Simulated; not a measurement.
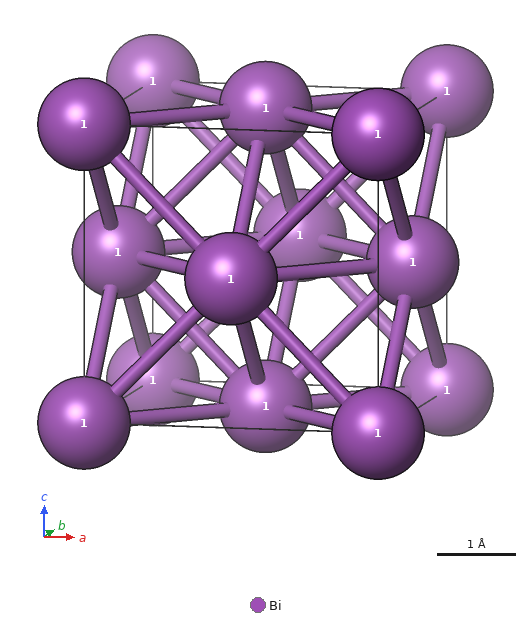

**Figure 1.** The structure (ball-and-stick view of the cell 4 times as large as that of the calculation, set on its symmetry axes, seen slightly off an axis; atoms are numbered from 1 in the order of the input). Near neighbours in the crystal (not all of them lie inside the picture): Bi has 12 Bi at 2.75 Å.

## Band-structure calculation of Bi

The run: band-structure calculation of Bi (Fm-3m, 1 atom in the cell). Method and program: DFT, LDA, PAW with the program's default frozen-core files, scalar-relativistic, no spin polarisation.

Its volume is 0.50 times that of the source entry. It belongs to a series of runs on one base structure; here: volume scaled by 0.5, PAW files. Figures and captions count atoms from 1; the log counts them from 0 in places.

### Log
```
Engine: dft, aarch64-unknown-linux-gnu
Pseudopotentials: kind: paw
Pseudopotential: Bi, paw, valence charge 15, recommended cutoff 420 eV (normal), Bi.paw
Functional definition: SPW92
  exchange = slater_x
  correlation = pw_c
Crystal: 1 atoms, lattice volume = 14.776 Å³
Basis set: ecut = 420 eV, 283 PW (Γ)
Bands: 12, of which v1, the nominal top of the filled ones, is band 8 counted from 1 (7 counted from 0)
Symmetry: 48 space group operations
Space group: Fm-3m (ITA 225), of the structure as read, at distance tolerance 2.5e-5 Å
k-points: 104 of 2744
Non-local potential: Bi, projectors of the file, l = 0: 2, l = 1: 2, l = 2: 2, l = 3: 2
PAW form: soft (Blöchl's): semilocal exchange-correlation on the pseudo side does not see the compensation charge
PAW frozen core: Bi, regenerated for the run's functional, and the local potential with it (the file was generated under x = pbe(κ = 0.804, μ = 0.2195149727645171), c = pbe(β = 0.06672455060314922))
PAW one-centre angular grid: Bi, 590 points (default); XC on 64 Gauss nodes
Initial density: superposition of atomic densities (neutral atoms: chi_scale 0, normalization atom), corrected by the library's trained network
Initial wavefunctions: pseudopotential atomic-orbital guess
Functional: x = slater, c = lda
SCF iter   1: F=—  HF=-12080.497598 eV  |F-HF|=—  |Δ(HF+E_count)|=         —  Δρ=1.78e-2  dr2=3.89e-2  ethr=1.77e-3  ⟨swp⟩=5.8  Hψ=8020  notcnv=0
preconditioner: auto → none  [metal: Δε(μ)=0.104 eV  Ē_g=28.714 eV  σ=0.100 eV  W_gap=0.25  n_scr=0 (ndim 8)  ℏωp=37.4 eV  f_vac=0.000  D(μ)=0.40/eV (n_scr^D=0)]
SCF iter   2: F=—  HF=-12080.477050 eV  |F-HF|=—  |Δ(HF+E_count)|=   2.05e-2  Δρ=3.60e-3  dr2=1.41e-3  ethr=2.60e-4  ⟨swp⟩=2.9  Hψ=3122  notcnv=0  defer=44
SCF iter   3: F=—  HF=-12080.476275 eV  |F-HF|=—  |Δ(HF+E_count)|=   7.76e-4  Δρ=8.25e-4  dr2=3.31e-5  ethr=9.41e-6  ⟨swp⟩=2.6  Hψ=2024  notcnv=0  defer=44
SCF iter   4: F=—  HF=-12080.476237 eV  |F-HF|=—  |Δ(HF+E_count)|=   3.78e-5  Δρ=8.19e-5  dr2=6.39e-7  ethr=2.21e-7  ⟨swp⟩=3.0  Hψ=2054  notcnv=0  defer=44
iter 5 did not close the SCF: its close was put off for the readings that it lacked (scf_convergence_deferred on its scf_iter line)
SCF iter   5: F=-12080.476236 eV  HF=-12080.476236 eV  |F-HF|=1.60e-8  |Δ(HF+E_count)|=   2.75e-7  Δρ=1.45e-5  dr2=1.85e-8  ethr=4.26e-9  ⟨swp⟩=2.0  Hψ=1969  notcnv=0  defer=44
SCF iter   6: F=-12080.476236 eV  HF=-12080.476236 eV  |F-HF|=2.82e-10  |Δ(HF+E_count)|=   7.14e-9  Δρ=2.45e-6  dr2=3.77e-10  ethr=1.23e-10  ⟨swp⟩=8.2  Hψ=8947  notcnv=0
SCF 1 converged in 6 iterations: F = -12080.476236 eV  dr2 = 3.77e-10
  greatest PAW one-centre occupation: 0.989 electrons in one spin orbital (limit 2), on the Bi atom at site 0 (counted from 0), in its partial waves of l = 2
NSCF: frozen V_eff on 57 k-points
SCF converged after 6 iterations
Free energy (F): -12080.476236 eV
Harris-Foulkes:  -12080.476236 eV  (|F-HF|=2.82e-10)
Internal energy: -12080.462769 eV  (E = F + TS)
E sigma→0 (E₀):  -12080.469503 eV
Entropy (-TS):   -0.013468 eV (-13.468 meV/atom)
Fermi energy:    29.209002 eV
--- Per-component energies (eV) ---
  E_band       = 147.600188
  E_kinetic    = 327.510595
  E_local      = -807.884872  (includes V_loc(G=0)·N_el)
  E_nonlocal   = 567.596518
  E_hartree    = 252.740586
  E_xc         = -161.168220
  E_vxc        = -158.330943  (∫ρ·V_xc dr)
  E_paw        = -10352.505747  (= ΣΔE_a)
  E_vpaw       = -286.771218  (= ΣTr[D̂ρ^β])
  E_aug_tail   = -0.000529  (compensation charges beyond the density's cutoff)
  E_ewald      = -1906.746215
  E_core_change = -0.004885  (= ΣΔE_core)
  E_smearing   = -0.013468  (= −TS)
  E_closure    = 0.000000  (closes the sum)
  Σ components = -12080.476236   (vs F -12080.476236, Δ=0.00e0)
--- Forces (eV/Å), atoms counted from 1 ---
  atom   1  Bi    -0.00000000     0.00000000     0.00000000
  max |Σ_I F_I| component: 2.55e-31 eV/Å
--- Stress (GPa, compression-positive) ---
      219.659720       0.000000      -0.000000
        0.000000     219.659720       0.000000
       -0.000000      -0.000000     219.659720
  P = ⅓ Tr σ = 219.6597 GPa (2196.597 kbar)
--- Band table (eV; the first three rows and the last of 104) ---
  k-point 0: bands = ["3.9787", "3.9787", "3.9787", "4.7137", "4.7137", "7.0175", "35.7983", "38.9022", "38.9022", "38.9022", "45.8935", "45.8935"]
  k-point 1: bands = ["3.9671", "4.0130", "4.0130", "4.7076", "4.7076", "7.2055", "35.7244", "37.5118", "38.9186", "38.9186", "44.5971", "45.3542"]
  k-point 2: bands = ["3.9205", "4.0924", "4.0924", "4.7092", "4.7092", "7.7883", "33.6721", "36.6494", "38.8738", "38.8738", "43.0493", "44.2716"]
  k-point 103: bands = ["3.8297", "3.8690", "4.3869", "4.8956", "5.4816", "19.9589", "22.2934", "24.2096", "26.1942", "41.2828", "42.9942", "43.6964"]
--- Löwdin populations: 1 site ---
  site symbol       q [e]
     0     Bi     14.8657
  spilling = 0.008953 (of n_electrons = 15.000000)
```

### File dos.tsv
```
# E-E_F[eV]	g_bin_mean(E)[states/eV]	N(E)
# format = dft-dos/2
# fermi_ev = 29.209002
# fermi_mp_grid = 14 14 14
# fermi_mp_shift = 0 0 0
# tetrahedron_fermi_ev = 29.197069
# g_bin_mean(E): the states in a bin one row spacing wide, centred on E, divided by that spacing. States that the method places at a single energy (under output.dos.method: tetrahedron, those of a tetrahedron whose four corners have one energy) are counted whole in the row whose bin holds that energy (on the edge of two bins, in the lower row). The sum of g_bin_mean over a run of rows, times the row spacing, is the number of states from half a spacing under the first of them to half a spacing over the last (a plain sum, not the trapezoid rule).
-14.000000	2.109734e-1	1.104955e1
-13.800000	2.185468e-1	1.109243e1
-13.600000	2.299195e-1	1.113717e1
-13.400000	2.468183e-1	1.118465e1
-13.200000	2.681285e-1	1.123636e1
-13.000000	2.696676e-1	1.129039e1
-12.800000	2.773575e-1	1.134492e1
-12.600000	2.734619e-1	1.140069e1
-12.400000	2.390560e-1	1.145207e1
-12.200000	2.348262e-1	1.149878e1
-12.000000	2.318228e-1	1.154579e1
-11.800000	2.301882e-1	1.159185e1
-11.600000	2.207294e-1	1.163691e1
-11.400000	2.158631e-1	1.168071e1
-11.200000	2.092939e-1	1.172312e1
-11.000000	2.164412e-1	1.176467e1
-10.800000	2.297527e-1	1.181006e1
-10.600000	2.384820e-1	1.185680e1
-10.400000	2.468236e-1	1.190547e1
-10.200000	2.378869e-1	1.195432e1
-10.000000	2.442777e-1	1.200267e1
-9.800000	2.154084e-1	1.204929e1
-9.600000	1.651174e-1	1.208737e1
-9.400000	1.311028e-1	1.211645e1
-9.200000	1.258906e-1	1.214122e1
-9.000000	1.405993e-1	1.216790e1
-8.800000	1.558928e-1	1.219745e1
-8.600000	1.753509e-1	1.223046e1
-8.400000	2.022974e-1	1.226795e1
-8.200000	2.372289e-1	1.231184e1
-8.000000	2.771706e-1	1.236302e1
-7.800000	3.301490e-1	1.242336e1
-7.600000	3.639303e-1	1.249463e1
-7.400000	3.523517e-1	1.256623e1
-7.200000	3.440434e-1	1.263581e1
-7.000000	3.446633e-1	1.270410e1
-6.800000	3.742882e-1	1.277630e1
-6.600000	3.174619e-1	1.284715e1
-6.400000	2.709251e-1	1.290527e1
-6.200000	2.406132e-1	1.295608e1
-6.000000	2.317736e-1	1.300272e1
-5.800000	2.299624e-1	1.305005e1
-5.600000	2.184899e-1	1.309349e1
-5.400000	2.361448e-1	1.313863e1
-5.200000	2.665359e-1	1.318856e1
-5.000000	3.158180e-1	1.324860e1
-4.800000	3.131050e-1	1.331097e1
-4.600000	3.147864e-1	1.337324e1
-4.400000	3.120502e-1	1.343634e1
-4.200000	3.081714e-1	1.349816e1
-4.000000	3.045706e-1	1.355934e1
-3.800000	2.953654e-1	1.361957e1
-3.600000	2.946696e-1	1.367833e1
-3.400000	2.979295e-1	1.373757e1
-3.200000	3.019683e-1	1.379751e1
-3.000000	3.146229e-1	1.385851e1
-2.800000	3.299712e-1	1.392437e1
-2.600000	3.234758e-1	1.398906e1
-2.400000	3.225853e-1	1.405359e1
-2.200000	3.301823e-1	1.411875e1
-2.000000	3.414678e-1	1.418582e1
-1.800000	3.663832e-1	1.425551e1
-1.600000	3.599800e-1	1.432962e1
-1.400000	3.683868e-1	1.440208e1
-1.200000	4.017578e-1	1.447827e1
-1.000000	4.089358e-1	1.456037e1
-0.800000	4.306265e-1	1.464354e1
-0.600000	4.421913e-1	1.473178e1
-0.400000	4.555860e-1	1.482123e1
-0.200000	4.680924e-1	1.491376e1
0.000000	4.461093e-1	1.500531e1
0.200000	4.506525e-1	1.509479e1
0.400000	4.556516e-1	1.518554e1
0.600000	4.583694e-1	1.527689e1
0.800000	4.500483e-1	1.536813e1
1.000000	4.409019e-1	1.545712e1
1.200000	4.344209e-1	1.554462e1
1.400000	4.274769e-1	1.563086e1
1.600000	4.209324e-1	1.571567e1
1.800000	4.141944e-1	1.579921e1
2.000000	4.076072e-1	1.588133e1
2.200000	4.042483e-1	1.596243e1
2.400000	4.022732e-1	1.604311e1
2.600000	3.969510e-1	1.612313e1
2.800000	3.901097e-1	1.620184e1
3.000000	3.831537e-1	1.627916e1
3.200000	3.777067e-1	1.635519e1
3.400000	3.734756e-1	1.643029e1
3.600000	3.700147e-1	1.650461e1
3.800000	3.677840e-1	1.657840e1
4.000000	3.605999e-1	1.665137e1
4.200000	3.530974e-1	1.672270e1
4.400000	3.440262e-1	1.679255e1
4.600000	3.326080e-1	1.686017e1
4.800000	3.241465e-1	1.692574e1
5.000000	3.190610e-1	1.699001e1
5.200000	3.177585e-1	1.705354e1
5.400000	3.231212e-1	1.711746e1
5.600000	3.286859e-1	1.718285e1
5.800000	3.275613e-1	1.724854e1
6.000000	3.241436e-1	1.731374e1
6.200000	3.414927e-1	1.737921e1
6.400000	4.235165e-1	1.745235e1
6.600000	7.725611e-1	1.756714e1
6.800000	9.297944e-1	1.774711e1
7.000000	9.113923e-1	1.793107e1
7.200000	8.970303e-1	1.811187e1
7.400000	8.928527e-1	1.829019e1
7.600000	9.133236e-1	1.847075e1
7.800000	8.584794e-1	1.865093e1
8.000000	7.635743e-1	1.881395e1
```

### File populations.tsv
```
# site	symbol	l	j	q
# orbitals = lowdin
# n_electrons = 15.000000
# spilling = 0.008953
0	Bi	0_6S	-	1.779651
0	Bi	1_6P	-	3.106143
0	Bi	2_5D	-	9.979903
```

### File rho_z.tsv
```
# z_ang	rho[e/angstrom^3]
# format = dft-planar-average/11
# lattice	0.000000000	1.947635622	1.947635622
# lattice	1.947635622	0.000000000	1.947635622
# lattice	1.947635622	1.947635622	0.000000000
# sites	1
# site	83	0.000000000	0.000000000	0.000000000
0.000000	1.813868e0
0.137719	1.765393e0
0.275437	1.629241e0
0.413156	1.426494e0
0.550875	1.184368e0
0.688593	9.351106e-1
0.826312	7.126111e-1
0.964030	5.475966e-1
1.101749	4.496285e-1
1.239468	4.012483e-1
1.377186	3.861197e-1
1.514905	4.012483e-1
1.652624	4.496285e-1
1.790342	5.475966e-1
1.928061	7.126111e-1
2.065780	9.351106e-1
2.203498	1.184368e0
2.341217	1.426494e0
2.478935	1.629241e0
2.616654	1.765393e0
```

### File v_z.tsv
```
# z_ang	v_es[eV]	v_tot[eV]
# format = dft-planar-average/11
# xc	lda
# density_cutoff_ev	1680
# datasets	Bi=:simpson_from_first_knot:soft:shift=-2840333
# lattice	0.000000000	1.947635622	1.947635622
# lattice	1.947635622	0.000000000	1.947635622
# lattice	1.947635622	1.947635622	0.000000000
# sites	1
# site	83	0.000000000	0.000000000	0.000000000
0.000000	-4.165137e0	-2.030910e1
0.137719	-3.528680e0	-1.957733e1
0.275437	-1.629195e0	-1.740841e1
0.413156	1.453103e0	-1.391324e1
0.550875	5.477528e0	-9.351326e0
0.688593	9.993500e0	-4.189849e0
0.826312	1.436831e1	8.900100e-1
0.964030	1.798326e1	5.180014e0
1.101749	2.049797e1	8.241990e0
1.239468	2.193789e1	1.003226e1
1.377186	2.241146e1	1.062567e1
1.514905	2.193789e1	1.003226e1
1.652624	2.049797e1	8.241990e0
1.790342	1.798326e1	5.180014e0
1.928061	1.436831e1	8.900100e-1
2.065780	9.993500e0	-4.189849e0
2.203498	5.477528e0	-9.351326e0
2.341217	1.453103e0	-1.391324e1
2.478935	-1.629195e0	-1.740841e1
2.616654	-3.528680e0	-1.957733e1
```

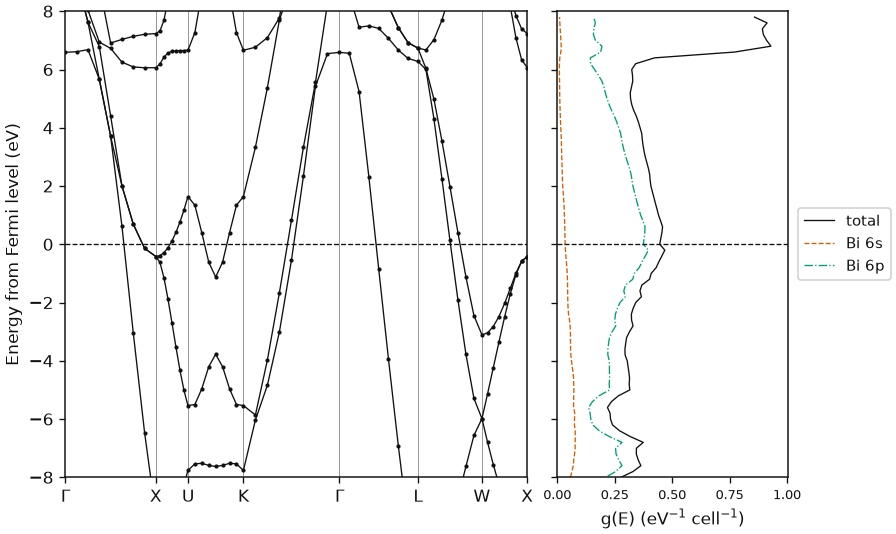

**Figure 2.** Band structure along Γ–X–U–K–Γ–L–W–X and density of states (projected on Löwdin-orthogonalised atomic shells), with energies from the Fermi level. Bands cross the Fermi level: a metal at this level of theory.

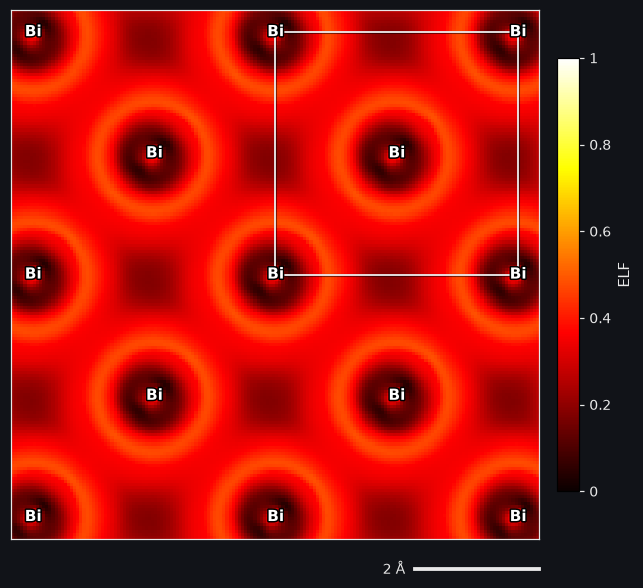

**Figure 3.** Electron localisation function on the (001) plane of the conventional cell. Bi–Bi (2.75 Å): the ELF is about 0.35 at the midpoint, which marks metallic bonding. The fields are those of the smooth PAW valence density.

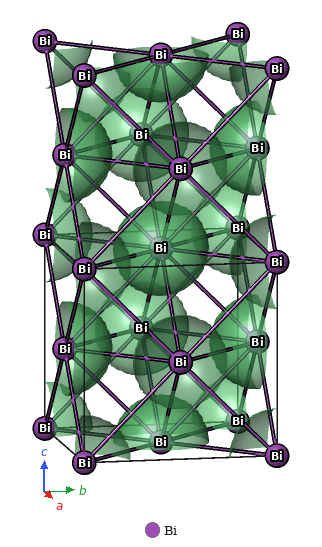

**Figure 4.** Isosurface of the valence pseudo-density at 1 e/Å³ (green), seen slightly off an axis. Sticks mark near contacts. The outline is the cell set on symmetry axes. At this value the density breaks into separate islands; it holds about 65 % of the electrons treated as valence (semicore included). It is pinched off along the Bi–Bi (2.75 Å) contacts. On the grid the lowest density along these lines, outside the cores, is 0.45 e/Å³ (Bi–Bi, 2.75 Å).

The run was set up as follows.

### Input
```yaml
crystal:
  lattice:
    - [0.0, 1.9476356218, 1.9476356218]
    - [1.9476356218, 0.0, 1.9476356218]
    - [1.9476356218, 1.9476356218, 0.0]
  atoms:
    - { symbol: Bi, position: [0.0, 0.0, 0.0] }
kpoints:
  mp_grid: { grid: [14, 14, 14] }
  band_path:
    path:
      - [0.0, 0.0, 0.0]
      - [0.5, 0.0, 0.5]
      - [0.625, 0.25, 0.625]
      - [0.375, 0.375, 0.75]
      - [0.0, 0.0, 0.0]
      - [0.5, 0.5, 0.5]
      - [0.5, 0.25, 0.75]
      - [0.5, 0.0, 0.5]
    npoints: 8
scf:
  occupations: { method: fermi_dirac, width: 0.1 }
hamiltonian:
  xc: lda
  pseudopotentials: { kind: paw }
output:
  forces: true
  stress: true
  eigenvalues: true
  populations: true
  dos: { projected: true, de: 0.2, e_range: [-14, 8] }
  write_density: true
  write_potential: true
  elf: true
  volumetric_format: npy
```

Run as:
```bash
dft run input.yaml --threads 1 --pin off --max-ram 2048MiB --backend cpu --events-out ev --progress --plain --runs-dir out
```

### Results in brief

| quantity | value |
| --- | --- |
| outcome | converged |
| space group (tolerance 0.01 Å) | Fm-3m (225) |
| electrons treated | 15 |
| free energy | −12080.4762 eV |
| Fermi energy | 29.209 eV |
| pressure | 219.66 GPa |
| electronic character | metal |
| largest force (length of the vector) | under 0.001 eV/Å |
| hardware | 1 thread of Arm Neoverse V2, 112 GiB of memory available, shared host |
| wall time | 2 s |
| peak memory | 0.27 GiB |

### Notes

Spin–orbit coupling is left out, which matters for Bi. The cell is under a pressure of 220 GPa at this level, so it is not at its equilibrium volume.
